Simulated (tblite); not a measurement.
**Energy and gradient calculation, with input and output: BSiH$_{3}$BrO**

- system: BSiH$_{3}$BrO, multiplicity 4, SMILES [SiH3]O[B]Br
- method: IPEA1-xTB, U-SCC (tblite 0.8.0)

The geometry is that of the parent species in another charge or spin state. The geometry comes from this level: PBE0-D4/def2-TZVP.

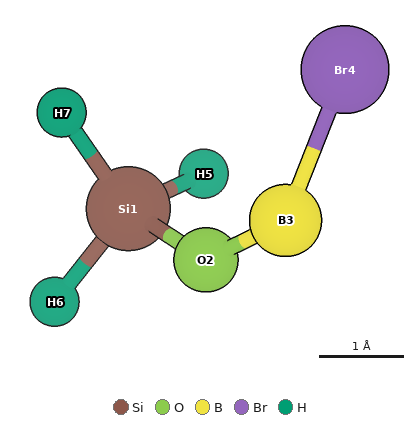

Fig. 1: The structure (ball-and-stick view, seen at a tilt; atoms are numbered from 1 in the order of the input).

## Summary

- outcome: converged
- total energy: −13.654850 hartree
- largest force: 3.294 eV/Å
- dipole moment: 2.16 D
- hardware: 1 thread of Intel Xeon @ 2.50GHz (Skylake/Cascade Lake), 189 GiB of memory available, shared host
- wall time: 3.3 s
- peak memory: 0.09 GiB

## The input (calc.py)
```python
import json
import numpy as np
from ase.io import read
from tblite.ase import TBLite
from ase.units import Debye

molecule = read("geom.xyz")
start = molecule.get_positions()

molecule.calc = TBLite(
    method="IPEA1-xTB",
    multiplicity=4,
    accuracy=0.1,
    spin_polarization=1.0,
)
print(f"Potential energy: {molecule.get_potential_energy():.6f} eV")
print(f"Dipole: {np.linalg.norm(molecule.get_dipole_moment()) / Debye:.4f} D")
for a, q in zip(molecule, molecule.get_charges()):
    print(f"{a.symbol}{a.index + 1} {q:+.4f}")
print("Forces (eV/angstrom):")
for a, F in zip(molecule, molecule.get_forces()):
    print(f"{a.symbol:<2} {F[0]:11.6f} {F[1]:11.6f} {F[2]:11.6f}")
json.dump(dict(energy=molecule.get_potential_energy(), forces=molecule.get_forces().tolist(), dipole=molecule.get_dipole_moment().tolist(), charges=molecule.get_charges().tolist(),
               symbols=molecule.get_chemical_symbols(), start=start.tolist(), final=molecule.positions.tolist()), open("results.json", "w"))
```

## File geom.xyz
```
7

Si     0.147400     0.893500    -0.014600
O     -0.619900    -0.365400     0.784800
B     -0.696600    -1.669600     0.627000
Br     0.183400    -2.661900    -0.781100
H     -0.341600     0.946500    -1.410800
H     -0.221300     2.120300     0.722900
H      1.610000     0.668700     0.026100
```

Command:
```bash
python calc.py
```

## Log
```
------------------------------------------------------------
  cycle        total energy    energy error   density error
------------------------------------------------------------
      1     -13.46625845852  -1.3563033E+01   3.6994504E-01
      2     -13.46045510557   5.8033529E-03   2.8345958E-01
      3     -13.35191932350   1.0853578E-01   2.4252624E-01
      4     -13.09911886755   2.5280046E-01   2.5031053E-01
      5     -13.64812790923  -5.4900904E-01   6.8647702E-02
      6     -13.65172331358  -3.5954043E-03   5.6507409E-02
      7     -13.64143630243   1.0287011E-02   6.8822524E-02
      8     -13.64100185642   4.3444601E-04   6.2822096E-02
      9     -13.65480493835  -1.3803082E-02   3.9624704E-03
     10     -13.65484327808  -3.8339728E-05   1.8875591E-03
     11     -13.65484506481  -1.7867312E-06   1.6509818E-03
     12     -13.65483351437   1.1550437E-05   1.9959429E-03
     13     -13.65485041211  -1.6897739E-05   2.5810785E-04
     14     -13.65485043218  -2.0066711E-08   1.7188840E-04
     15     -13.65485045604  -2.3857851E-08   1.4876008E-04
     16     -13.65485054490  -8.8860048E-08   2.5854381E-05
     17     -13.65485054733  -2.4361491E-09   7.1077936E-06
     18     -13.65485054755  -2.1872815E-10   5.6889527E-07
------------------------------------------------------------

 total:                                   0.034 sec
Potential energy: -371.567409 eV
Dipole: 2.1600 D
Si1 +0.2381
O2 -0.2014
B3 -0.0442
Br4 +0.0480
H5 -0.0257
H6 +0.0103
H7 -0.0251
Forces (eV/angstrom):
Si   -0.617827   -0.513228    0.735609
O     1.479889    2.518089   -1.522548
B    -0.879698   -1.635413    0.874961
Br    0.222433   -0.193989   -0.341110
H     0.421430    0.164389    0.834648
H     0.247741   -0.687976   -0.463103
H    -0.873968    0.348128   -0.118457
```

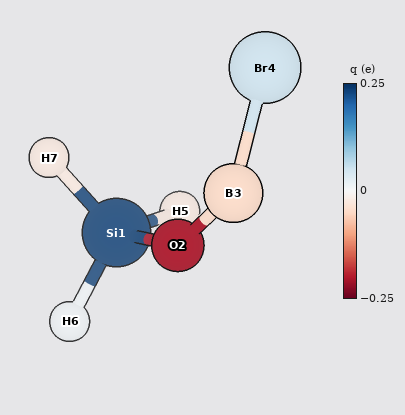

Fig. 2: Mulliken charges, as the colour of each atom (ball-and-stick view, seen at a tilt; atoms are numbered from 1 in the order of the input). By element: Si +0.24, O −0.20, B −0.04, Br +0.05 and H −0.03 to +0.01 e.
